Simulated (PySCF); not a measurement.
## Electronic structure of C₉H₅CoF₈ (CoCp(C2F4)2) in real space

The calculation's input:

```
{"job": {"kind": "uv", "xc": "B3LYP", "basis": "def2-SVPD", "ip": false, "nstates": 15}, "charge": 0, "multiplicity": 1}
Co     0.006787    -0.011379    -0.055496
C      1.104627    -0.182983     1.704727
C      0.024956    -1.119824     1.717351
C     -1.171411    -0.376798     1.624693
C     -0.830666     1.015833     1.570049
C      0.573206     1.131355     1.635736
H      2.160813    -0.433680     1.739147
H      0.115149    -2.203511     1.757373
H     -2.178860    -0.781989     1.562436
H     -1.540128     1.834043     1.474420
H      1.149985     2.051487     1.572173
C      1.404444     0.563514    -1.268860
F      2.333080     1.367723    -0.735067
F      1.119589     0.960515    -2.502966
C      1.516838    -0.843742    -1.035063
F      2.533479    -1.294005    -0.290361
F      1.325332    -1.699834    -2.024353
C     -1.291302    -0.692441    -1.352251
F     -2.178868    -1.562007    -0.860730
F     -0.935083    -1.061487    -2.573436
C     -1.498646     0.699796    -1.128406
F     -2.602171     1.055688    -0.455982
F     -1.283890     1.573382    -2.096913
```

Command:

```sh
OMP_NUM_THREADS=2 python probes_run.py task.json out
```

Geometry: PBE0-D3(BJ)/def2-SVP.

Computed with PySCF 2.14.0, B3LYP/def2-SVPD, SCF density, gas phase.

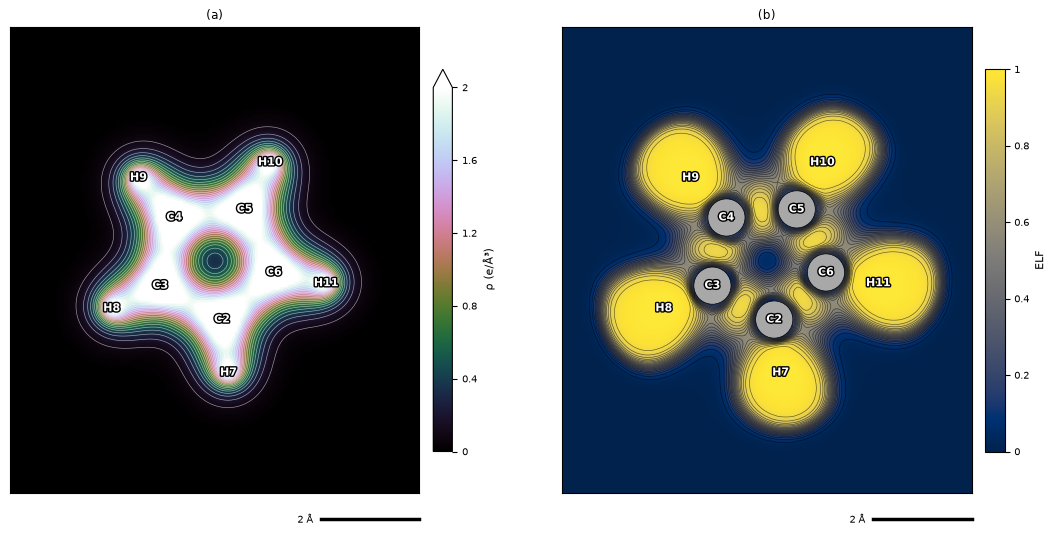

Figure 1. (a) electron density; (b) electron localisation function on the plane of atoms C4, C5 and C6. Grey discs cover the atomic cores in the ELF map.

> What does the map show?

The section cuts through C and H sites. C–C (1.41 Å): ρ is about 2 e/Å³ halfway; the ELF peaks at about 0.95 between the atoms: a covalent bond. C–H (1.09 Å): ρ is about 2 e/Å³ halfway; the ELF climbs to about 1 towards the hydrogen, as it does in any bond to H: an ordinary covalent bond to hydrogen.

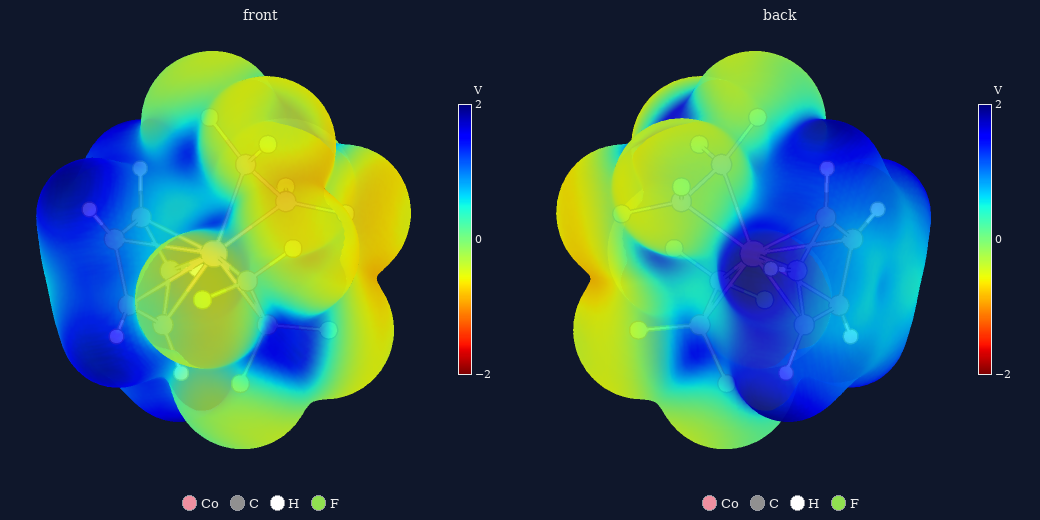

Figure 2. The electrostatic potential painted on the density surface at 0.004 e/bohr³, seen from the front and from behind; red is negative and blue positive.

> Where is the surface potential most negative and most positive?

The most negative region (about −0.8 V, or −18 kcal/mol for a unit charge) lies over F14, F17, F20 and F23, the most positive (about +1.9 V, or +44 kcal/mol for a unit charge) over the H atoms.

Cost: the TDDFT B3LYP/def2-SVPD run behind this (23 atoms in its input) needed 3.4 min of wall time on 2 threads of AMD EPYC 9R45, with a peak memory of 3.6 GiB. The host was shared with other jobs.
